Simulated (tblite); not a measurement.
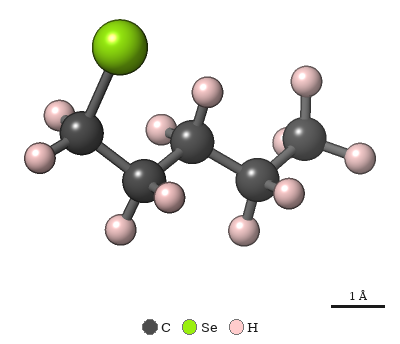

C5H11Se (multiplicity 2), before the relaxation. Style: ball-and-stick. Shown from a free direction.

Level of theory: tblite 0.8.0, GFN2-xTB geometry optimisation, gas phase.

```xyz
17

C     2.4705    0.2040   -0.2440
C     1.2444   -0.3219    0.4596
C    -0.0411    0.0714   -0.1718
C    -1.2790   -0.4294    0.4974
C    -2.4612    0.0839   -0.3006
Se   -2.3489    2.0359   -0.2734
H     2.7874   -0.4266   -1.1139
H     3.3391    0.2451    0.4517
H     2.2999    1.2588   -0.5996
H     1.2683    0.0450    1.5089
H     1.3487   -1.4426    0.4826
H    -0.1059    1.1774   -0.1861
H    -0.0491   -0.3160   -1.2113
H    -1.3705   -1.5511    0.4629
H    -1.3751   -0.1275    1.5549
H    -3.4335   -0.2987    0.0402
H    -2.3010   -0.1954   -1.3677
```

> Where does the relaxation end?

Se6 moves most after the best rigid fit: 0.42 Å. By element the largest moves are Se 0.42 Å, H 0.37 Å, C 0.11 Å. Some distances before and after: C3–Se6 3.032 → 3.393 Å, C2–C3 1.485 → 1.526 Å, C1–H9 1.126 → 1.088 Å, C1–H7 1.120 → 1.088 Å. Bond angles that change, for instance: Se6–C5–H16 113.2° → 105.8°, C4–C5–Se6 106.6° → 113.1°, C3–C4–C5 107.3° → 112.2°. Among other motions, groups turn about C1–C2 by about 20°. After 61 geometry steps the energy has fallen by 0.388 eV.

Final geometry:

```xyz
17

C     2.5358    0.1740   -0.1958
C     1.2722   -0.3023    0.5098
C     0.0166    0.0820   -0.2668
C    -1.2584   -0.3966    0.4196
C    -2.5099    0.0680   -0.3053
Se   -2.7707    2.0167   -0.2257
H     2.6116   -0.2726   -1.1850
H     3.4200   -0.1017    0.3743
H     2.5239    1.2559   -0.3096
H     1.2262    0.1373    1.5088
H     1.3079   -1.3884    0.6261
H    -0.0247    1.1712   -0.3667
H     0.0682   -0.3411   -1.2731
H    -1.2691   -1.4899    0.4549
H    -1.2773   -0.0317    1.4495
H    -3.4055   -0.3705    0.1374
H    -2.4739   -0.1978   -1.3627
```

The end point in the same view:

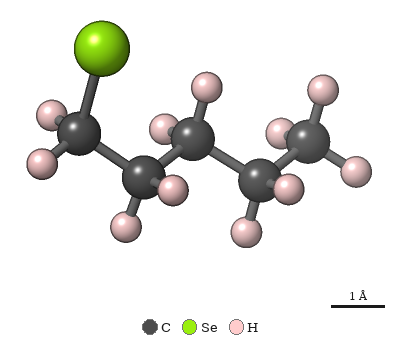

Run time: the GFN2-xTB geometry optimisation behind this (17 atoms in its input) took 0.36 s on one thread of Arm Neoverse V1, with a peak memory of 0.18 GiB. The host was shared, so the time is rough.
